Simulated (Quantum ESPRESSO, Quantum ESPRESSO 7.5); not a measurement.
## 2H-WSSe, 2 layers, AA' stacking: a series in the field along the normal

Wanted: a table for 2H-WSSe, 2 layers, AA' stacking against the field along the normal, and what can be fitted to it.

Method: plane-wave DFT, PBE, GBRV ultrasoft pseudopotentials (geometry by pw.x at PBE-D3(BJ), GBRV ultrasoft), in Quantum ESPRESSO 7.5.

### Step 1. The starting structure

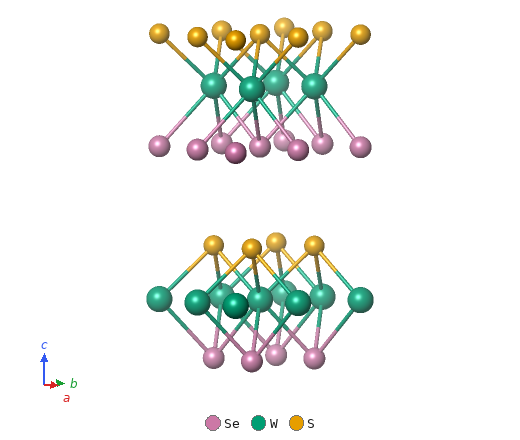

Start, viewed from the side, with the c axis up; selenium pink, tungsten teal, sulfur orange. 2×2×1 cells are drawn. Bonds to atoms that aren't drawn are left out. Some periodic images of atoms are drawn too.

The cell holds 6 atoms: 2 Se, 2 W and 2 S. Its edges and angles: a = 3.250 Å, b = 3.250 Å, c = 27.410 Å, α = 90.0°, β = 90.0°, γ = 120.0°. It derives from WSSe. Vacuum lies along c.

Set-up: Cell and atoms are relaxed without a field with a D3(BJ) correction and then held. Sawtooth field with dipole correction, 17 Å of vacuum in the starting cell, Fermi-Dirac smearing of 0.002 Ry; bands along a path at each field.

Members -0.05, 0.1, -0.1, 0.2, -0.2, 0.3 and -0.3 took the same steps and show in the table alone.

This sheet is a model structure: its symmetry is held, and its stability is not tested here.

### Step 2. Variable-cell relaxation of the reference

What the set-up leaves free in this member is relaxed.

ref.relax.in reads:

```
&control
  prefix = 'ref.relax'
  outdir = './out'
  pseudo_dir = './pseudo'
  nstep = 80
  forc_conv_thr = 0.0004
  calculation = 'vc-relax'
  etot_conv_thr = 1e-06
/
&system
  ibrav = 0
  nat = 6
  ntyp = 3
  ecutwfc = 50
  ecutrho = 250
  vdw_corr = 'grimme-d3'
  dftd3_version = 4
  occupations = 'smearing'
  smearing = 'fd'
  degauss = 0.004
/
&electrons
  conv_thr = 1e-09
  mixing_beta = 0.4
  electron_maxstep = 120
  mixing_mode = 'plain'
/
&ions
/
&cell
  cell_dofree = '2Dxy'
  press_conv_thr = 0.3
/
ATOMIC_SPECIES
  Se  78.9710  se_pbe_v1.uspp.F.UPF
  W   183.8400  w_pbe_v1.2.uspp.F.UPF
  S   32.0600  s_pbe_v1.4.uspp.F.UPF
CELL_PARAMETERS angstrom
  3.25000000000000 0.00000000000000 0.00000000000000
  -1.62500000000000 2.81458256229943 0.00000000000000
  0.00000000000000 0.00000000000000 27.40962561680054
ATOMIC_POSITIONS crystal
  Se  0.333333333300 0.666666666700 0.310110036483
  W   0.000000000000 0.000000000000 0.379819851598
  S   0.333333333300 0.666666666700 0.441626346074
  Se  0.000000000000 0.000000000000 0.558373653926
  W   0.333333333300 0.666666666700 0.628083469041
  S   0.000000000000 0.000000000000 0.689889963517
K_POINTS automatic
  12 12 1 0 0 0
```

On the command line:

```console
$ OMP_NUM_THREADS=1 mpirun -n 4 pw.x -nk 4 -in ref.relax.in > ref.relax.out
```

What it wrote:

```text
Program PWSCF v.7.5 starts
[citation notice left out]

     Parallel version (MPI & OpenMP), running on       4 processor cores
     Number of MPI processes:                 4
     Threads/MPI process:                     1

     MPI processes distributed on     1 nodes
[...]
Current dimensions of program PWSCF are:
     Max number of different atomic species (ntypx) = 10
     Max number of k-points (npk) =  40000
     Max angular momentum in pseudopotentials (lmaxx) =  4
     Message from routine setup:
     using ibrav=0 with symmetry is DISCOURAGED, use correct ibrav instead

     K-points division:     npool     =       4
     Subspace diagonalization in iterative solution of the eigenvalue problem:
     a serial algorithm will be used

     G-vector sticks info
     --------------------
     sticks:   dense  smooth     PW     G-vecs:    dense   smooth      PW
     Sum         649     511    163               113085    80771   13309

     Using Slab Decomposition

     bravais-lattice index     =            0
     lattice parameter (alat)  =       6.1416  a.u.
     unit-cell volume          =    1691.9871 (a.u.)^3
     number of atoms/cell      =            6
     number of atomic types    =            3
     number of electrons       =        52.00
     number of Kohn-Sham states=           31
     kinetic-energy cutoff     =      50.0000  Ry
     charge density cutoff     =     250.0000  Ry
     scf convergence threshold =      1.0E-09
     mixing beta               =       0.4000
     number of iterations used =            8  plain     mixing
     energy convergence thresh.=      1.0E-06
     force convergence thresh. =      4.0E-04
     press convergence thresh. =      3.0E-01
     Exchange-correlation=  SLA  PW   PBX  PBC
                           (   1   4   3   4   0   0   0)
     nstep                     =           80

     celldm(1)=   6.141610  celldm(2)=   0.000000  celldm(3)=   0.000000
     celldm(4)=   0.000000  celldm(5)=   0.000000  celldm(6)=   0.000000

     crystal axes: (cart. coord. in units of alat)
               a(1) = (   1.000000   0.000000   0.000000 )
               a(2) = (  -0.500000   0.866025   0.000000 )
               a(3) = (   0.000000   0.000000   8.433731 )

     reciprocal axes: (cart. coord. in units 2 pi/alat)
               b(1) = (  1.000000  0.577350 -0.000000 )
               b(2) = (  0.000000  1.154701  0.000000 )
               b(3) = (  0.000000 -0.000000  0.118571 )

     PseudoPot. # 1 for Se read from file:
     ./pseudo/se_pbe_v1.uspp.F.UPF
     Pseudo is Ultrasoft + core correction, Zval =  6.0
     Generated by new atomic code, or converted to UPF format
     Using radial grid of  877 points,  6 beta functions with:
                l(1) =   0
                l(2) =   0
                l(3) =   1
                l(4) =   1
                l(5) =   2
                l(6) =   2
     Q(r) pseudized with  8 coefficients,  rinner =    1.300   1.300   1.300
                                                       1.300   1.300

     PseudoPot. # 2 for W  read from file:
     ./pseudo/w_pbe_v1.2.uspp.F.UPF
     Pseudo is Ultrasoft + core correction, Zval = 14.0
     Generated by new atomic code, or converted to UPF format
     Using radial grid of  923 points,  8 beta functions with:
                l(1) =   0
                l(2) =   0
                l(3) =   0
                l(4) =   1
                l(5) =   1
                l(6) =   2
                l(7) =   2
                l(8) =   3
     Q(r) pseudized with  6 coefficients,  rinner =    1.350   1.350   1.350
                                                       1.350   1.350   1.350
                                                       1.350

     PseudoPot. # 3 for S  read from file:
     ./pseudo/s_pbe_v1.4.uspp.F.UPF
     Pseudo is Ultrasoft + core correction, Zval =  6.0
     Generated by new atomic code, or converted to UPF format
     Using radial grid of  907 points,  6 beta functions with:
                l(1) =   0
                l(2) =   0
                l(3) =   1
                l(4) =   1
                l(5) =   2
                l(6) =   2
     Q(r) pseudized with  8 coefficients,  rinner =    1.300   1.300   1.300
                                                       1.300   1.300

     atomic species   valence    mass     pseudopotential
     Se                6.00    78.97100     Se( 1.00)
     W                14.00   183.84000     W ( 1.00)
     S                 6.00    32.06000     S ( 1.00)

      6 Sym. Ops. (no inversion) found

   Cartesian axes

     site n.     atom                  positions (alat units)
         1        Se     tau(   1) = (  -0.0000000   0.5773503   2.6153846  )
         2        W      tau(   2) = (   0.0000000   0.0000000   3.2032984  )
         3        S      tau(   3) = (  -0.0000000   0.5773503   3.7245578  )
         4        Se     tau(   4) = (   0.0000000   0.0000000   4.7091732  )
         5        W      tau(   5) = (  -0.0000000   0.5773503   5.2970870  )
         6        S      tau(   6) = (   0.0000000   0.0000000   5.8183463  )

     --------------------------------------------
     DFT-D3 Dispersion Correction (3-body terms):
     --------------------------------------------
       Reference C6 values for interpolation:

         atom   Coordination number   C6
         S          0.000           268.01
         S          0.995           261.99
         S          1.990           251.62
         Se         0.000           427.35
         Se         0.990           427.57
         Se         1.981           421.05
         W          0.000          1628.72
         W          1.929          1086.81
         W         10.915           796.19

       Values used:

         atom   Coordination number  R0_AB[au]  C6      C8
         Se         3.928            3.332    421.05  29958.36
         W          8.983            3.766    796.19 128250.55
         S          3.431            3.128    251.62  12327.25
         Se         4.005            3.332    421.05  29958.36
         W          8.980            3.766    796.19 128250.55
         S          3.357            3.128    251.62  12327.25

         Molecular C6 ( Ry / a.u.^6 ) =     16676.33

     number of k points=    19  Fermi-Dirac smearing, width (Ry)=  0.0040
                       cart. coord. in units 2pi/alat
        k(    1) = (   0.0000000   0.0000000   0.0000000), wk =   0.0138889
        k(    2) = (   0.0000000   0.0962250   0.0000000), wk =   0.0833333
        k(    3) = (   0.0000000   0.1924501   0.0000000), wk =   0.0833333
[...]
atom    2 type  2   force =     0.00000000    0.00000000   -0.00165054
     atom    3 type  3   force =     0.00000000   -0.00000000   -0.03119420
     atom    4 type  1   force =    -0.00000000    0.00000000    0.03429296
     atom    5 type  2   force =     0.00000000    0.00000000   -0.00478830
     atom    6 type  3   force =    -0.00000000    0.00000000   -0.03363940

     Total force =     0.068365     Total SCF correction =     0.000063

     Computing stress (Cartesian axis) and pressure

     negative rho (up, down):  1.368E-01 0.000E+00
          total   stress  (Ry/bohr**3)                   (kbar)     P=      -19.04
  -0.00004202  -0.00000000  -0.00000000           -6.18       -0.00       -0.00
  -0.00000000  -0.00004202   0.00000000           -0.00       -6.18        0.00
  -0.00000000   0.00000000  -0.00030416           -0.00        0.00      -44.74

     Energy error            =      2.6E-02 Ry
     Gradient error          =      3.7E-02 Ry/Bohr
     Cell gradient error     =      6.2E+00 kbar

     number of scf cycles    =   3
     number of bfgs steps    =   2

     enthalpy           old  =    -454.1064969171 Ry
     enthalpy           new  =    -454.1326267573 Ry

     CASE: enthalpy          _new < enthalpy          _old

     new trust radius        =       0.0990122383 bohr
     new conv_thr            =       0.0000000009 Ry

     new unit-cell volume =   1626.00820 a.u.^3 (   240.94956 Ang^3 )
     density =      4.06429 g/cm^3

CELL_PARAMETERS (angstrom)
   3.186003127   0.000000000   0.000000000
  -1.593001563   2.759159644   0.000000000
   0.000000000   0.000000000  27.409625617

ATOMIC_POSITIONS (crystal)
Se               0.3333333333        0.6666666667        0.3162682461
W                0.0000000000        0.0000000000        0.3793944258
S                0.3333333333        0.6666666667        0.4362361988
Se               0.0000000000        0.0000000000        0.5642767857
W                0.3333333333        0.6666666667        0.6274404267
S                0.0000000000        0.0000000000        0.6842872375

[...]
NEW-OLD atomic charge density approx. for the potential
     New effective cutoffs (rho, wfc):  259.72   52.00

     Check: negative core charge=   -0.000001

     negative rho (up, down):  1.364E-01 0.000E+00

     total cpu time spent up to now is      183.5 secs

     per-process dynamical memory:   145.7 Mb

[...]
!    total energy              =    -454.13841541 Ry
[...]
Total force =     0.006699     Total SCF correction =     0.000128
[...]
number of bfgs steps    =   3
[...]
new trust radius        =       0.0181341347 bohr
[...]
!    total energy              =    -454.13898585 Ry
[...]
Total force =     0.006162     Total SCF correction =     0.000024
[...]
number of bfgs steps    =   4
[...]
new trust radius        =       0.0199475482 bohr
[...]
!    total energy              =    -454.13942936 Ry
[...]
Total force =     0.007888     Total SCF correction =     0.000021
[...]
number of bfgs steps    =   5
[...]
new trust radius        =       0.0299213223 bohr
[...]
!    total energy              =    -454.14212711 Ry
[...]
Total force =     0.022170     Total SCF correction =     0.000116
[...]
number of bfgs steps    =  18
[...]
new trust radius        =       0.0080607447 bohr
[...]
iteration # 10     ecut=    50.00 Ry     beta= 0.40
[...]
negative rho (up, down):  1.349E-01 0.000E+00

[...]
End of self-consistent calculation

          k = 0.0000 0.0000 0.0000 (  9957 PWs)   bands (ev):

   -72.1288 -71.5615 -36.3860 -36.2308 -36.2308 -35.8172 -35.6631 -35.6631
   -13.0401 -12.4734 -11.5221 -10.9057  -4.6205  -3.7992  -0.8592  -0.8592
    -0.7234  -0.2752  -0.2752   0.4375   0.5899   0.5899   1.1594   1.1594
     1.8882   2.5492   4.8036   4.8036   5.1023   5.1023   5.3943

          k = 0.0000 0.0970 0.0000 (  9998 PWs)   bands (ev):

   -72.1279 -71.5605 -36.3823 -36.2507 -36.2355 -35.8135 -35.6830 -35.6678
   -12.9286 -12.3629 -11.4705 -10.8568  -4.4851  -3.6654  -1.2190  -0.8284
    -0.7767  -0.5646  -0.1906   0.1457   0.4357   0.6154   1.0033   1.1257
     1.8785   2.4198   4.6691   4.7583   4.8606   5.1155   5.2510

          k = 0.0000 0.1941 0.0000 ( 10060 PWs)   bands (ev):

   -72.1253 -71.5580 -36.3723 -36.3048 -36.2481 -35.8035 -35.7370 -35.6804
   -12.6093 -12.0472 -11.3234 -10.7179  -4.1134  -3.3044  -1.9027  -1.3549
    -1.1767  -0.6301  -0.4788  -0.0366   0.1686   0.4354   0.7289   1.0029
     1.6020   2.0593   4.1217   4.5987   4.6294   4.9795   5.2131

          k = 0.0000 0.2911 0.0000 ( 10084 PWs)   bands (ev):

   -72.1218 -71.5545 -36.3777 -36.3585 -36.2653 -35.8099 -35.7897 -35.6976
   -12.1293 -11.5758 -11.1046 -10.5133  -3.6754  -2.9511  -2.5907  -2.0683
    -1.8206  -1.2582  -0.7699  -0.1775   0.1007   0.2503   0.7197   0.8130
     1.0623   1.5843   3.9341   4.3986   4.5682   4.9816   5.1709

          k = 0.0000 0.3881 0.0000 ( 10108 PWs)   bands (ev):

   -72.1184 -71.5510 -36.4497 -36.3447 -36.2825 -35.8819 -35.7759 -35.7148
   -11.5769 -11.0515 -10.8465 -10.2875  -3.8430  -3.2413  -2.7777  -2.6837
    -1.9944  -1.9375  -1.0821  -0.4943  -0.1696   0.3936   0.5565   0.7494
     1.1271   1.2627   4.1668   4.3541   4.8015   4.9301   5.5138

          k = 0.0000 0.4852 0.0000 ( 10134 PWs)   bands (ev):

   -72.1158 -71.5485 -36.5018 -36.3346 -36.2950 -35.9339 -35.7658 -35.7273
   -11.1010 -10.7231 -10.5166 -10.1037  -4.4014  -3.8113  -3.1957  -2.7915
    -2.3683  -1.8348  -1.3126  -0.7266  -0.3002   0.2660   0.7765   0.7773
     1.3459   1.3542   4.4860   4.5928   5.0570   5.1809   5.7321

[...]
the Fermi energy is     3.0493 ev

!    total energy              =    -454.14235297 Ry
     estimated scf accuracy    <          2.8E-11 Ry
     smearing contrib. (-TS)   =      -0.00000024 Ry
     internal energy E=F+TS    =    -454.14235273 Ry

     The total energy is F=E-TS. E is the sum of the following terms:
     one-electron contribution =   -3162.69362496 Ry
     hartree contribution      =    1586.16221111 Ry
     xc contribution           =    -159.00160240 Ry
     ewald contribution        =    1281.55286628 Ry
     DFT-D3 Dispersion         =      -0.16220276 Ry

     convergence has been achieved in  10 iterations

     negative rho (up, down):  1.349E-01 0.000E+00

     Forces acting on atoms (cartesian axes, Ry/au):

     atom    1 type  1   force =    -0.00000000   -0.00000000   -0.00989087
     atom    2 type  2   force =     0.00000000    0.00000000    0.00413418
     atom    3 type  3   force =    -0.00000000   -0.00000000    0.00590888
     atom    4 type  1   force =    -0.00000000   -0.00000000   -0.00985439
     atom    5 type  2   force =    -0.00000000   -0.00000000    0.00399339
     atom    6 type  3   force =     0.00000000    0.00000000    0.00570881

     Total force =     0.017190     Total SCF correction =     0.000021

     Computing stress (Cartesian axis) and pressure

     negative rho (up, down):  1.349E-01 0.000E+00
          total   stress  (Ry/bohr**3)                   (kbar)     P=        4.00
   0.00001504   0.00000000   0.00000000            2.21        0.00        0.00
  -0.00000000   0.00001504   0.00000000           -0.00        2.21        0.00
  -0.00000000  -0.00000000   0.00005157           -0.00       -0.00        7.59

     Energy error            =      2.3E-04 Ry
     Gradient error          =      9.9E-03 Ry/Bohr
     Cell gradient error     =      2.2E+00 kbar

     number of scf cycles    =  20
     number of
```

Elapsed: 21 min, on 4 MPI ranks of Arm Neoverse V2, shared host; peak memory 1.4 GiB; 86 min of CPU time.

The steps of the relaxation (22 of 25):

```
step  energy less that of the first step (eV)  largest force (eV/Å)  volume (Å³)
   1                                   0.0000                2.6931       250.73
   2                                  -0.5679                1.9605       246.63
   3                                  -0.9234                0.9508       242.93
   4                                  -1.0022                0.1158       240.95
   6                                  -1.0160                0.1366       243.23
   7                                  -1.0219                0.1134       245.03
   8                                  -1.0234                0.0560       246.08
   9                                  -1.0236                0.0422       246.17
  10                                  -1.0239                0.0593       246.20
  11                                  -1.0245                0.0797       246.24
  12                                  -1.0253                0.1033       246.27
  14                                  -1.0287                0.1651       246.36
  15                                  -1.0317                0.2062       246.42
  16                                  -1.0359                0.2548       246.49
  17                                  -1.0417                0.3079       246.58
  18                                  -1.0485                0.3531       246.67
  19                                  -1.0527                0.3298       246.67
  20                                  -1.0557                0.2543       246.56
  22                                  -1.0599                0.0922       246.32
  23                                  -1.0605                0.0014       246.19
  24                                  -1.0605                0.0001       246.19
  25                                  -1.0585                0.0002       246.19
```

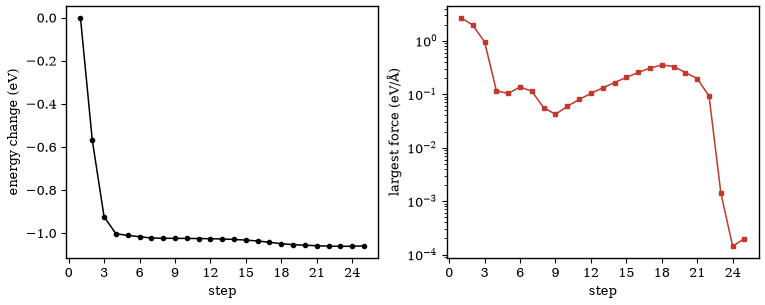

Energy and largest force along the relaxation.

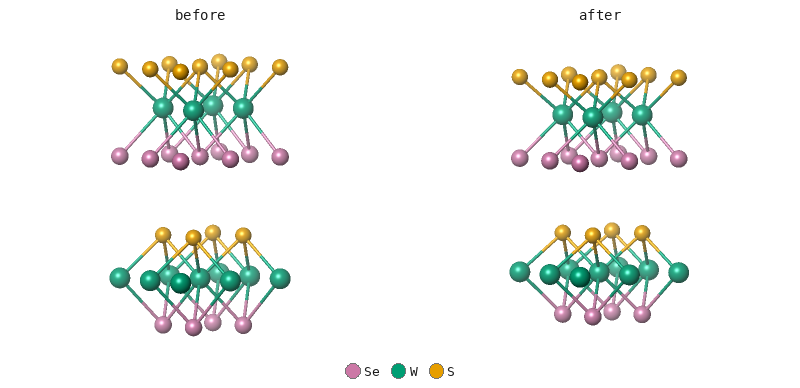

The structure before and after the relaxation, drawn at the same scale. Bonds to atoms that aren't drawn are left out.

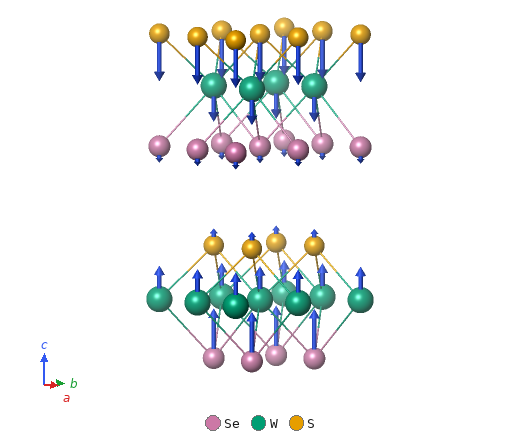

Displacements in the relaxation, exaggerated, measured against the changing cell; the longest in the cell stands for 0.43 Å. Bonds to atoms that aren't drawn are left out. 2×2×1 cells are drawn. Some periodic images of atoms are drawn too.

```csv
cell as run,before,after,change
a (Å),3.250,3.220,-0.9 %
b (Å),3.250,3.220,-0.9 %
```

The atoms that moved most (Å, along periodic axes as changes of fractional coordinates times the final cell, across vacuum about the mean position):

```csv
atom,dx,dy,dz,length
Se1,0.000,0.000,0.435,0.435
S6,0.000,0.000,-0.421,0.421
W5,0.000,0.000,-0.271,0.271
W2,0.000,0.000,0.244,0.244
S3,0.000,0.000,0.092,0.092
Se4,0.000,0.000,-0.079,0.079
```

 The last row is no step: it is a fresh SCF in the final cell with a new plane-wave basis, +2 meV from the row before.

Read from the output:

```
free energy  : -6178.9243 eV
Fermi energy : 3.040 eV
```

[end of part 1 of 4]

[Logs are printed without paths, hosts, clocks, repeated set-up lines and the standing remarks that a program may print on its own settings, such as how far it seeks lower states.]

[Hosts, paths, dates, database ids (printed as entryN), source tags and the programs' standing remarks are cut or masked in the printed files.]

[Maps of the electrostatic potential energy from the unnamed code leave out the sawtooth potential of an applied field or a dipole correction, so their vacuum need not be flat; planar profiles and work functions include it.]
